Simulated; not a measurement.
```yaml
crystal:
  lattice:
    - [4.16663, 0.00000, 0.00000]
    - [0.00000, 4.16663, 0.00000]
    - [0.00000, 0.00000, 8.33326]
  atoms:
    - { symbol: Cm, position: [0.00000, 0.00000, 0.00000] }
    - { symbol: Pd, position: [0.00000, 0.50000, 0.25000] }
    - { symbol: Pd, position: [0.50000, 0.50000, 0.00000] }
    - { symbol: Pd, position: [0.50000, 0.00000, 0.25000] }
    - { symbol: Cm, position: [0.00000, 0.00000, 0.50000] }
    - { symbol: Pd, position: [0.00000, 0.50000, 0.75000] }
    - { symbol: Pd, position: [0.50000, 0.50000, 0.50000] }
    - { symbol: Pd, position: [0.50000, 0.00000, 0.75000] }
```

Space group Pm-3m (the run itself found P4/mmm); started from the AuCu3 prototype; the SCF solution may not be the lowest one; no Hubbard U on the f states and no spin–orbit coupling; spin-polarised.

All numbers below come from DFT PBE, scalar-relativistic, plane waves, PAW.

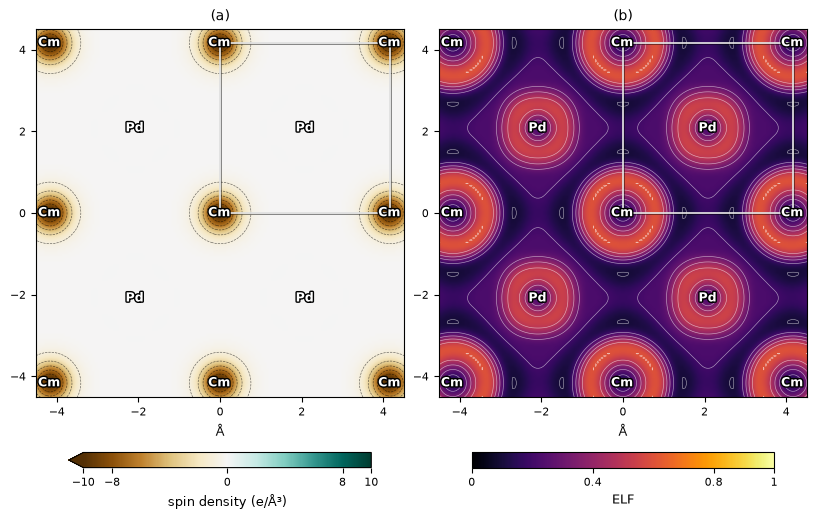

CmPd3. (a) spin density; (b) electron localisation function on the (001) plane of the cell of the magnetic structure.

The density is the valence pseudo-density of a PAW calculation; it isn't the true density close to the nuclei.

Interpret the plot.

Answer. The section cuts through Cm and Pd sites.
Cm–Pd (2.95 Å): the ELF is about 0.15 at the midpoint; no localised pair shows between them.
The features right at Cm and Pd lie inside the PAW spheres, where the map follows smoothed inner orbitals and isn't to be read closely.
The largest spin moments sit on Cm: +6.7 μB and −6.7 μB in one cell of 8 atoms, with smaller moments on Pd (±0.05 μB): antiferromagnetic in this solution, which needn't be the ground state, with some nearest magnetic neighbours parallel and some opposed. The cell of the calculation (8 atoms) carries 0.0 μB of net spin moment.

Time and hardware: a run of the PBE single point behind this (8 atoms in its input) took 47 s on 2 threads (processor not recorded). The program was a development build.
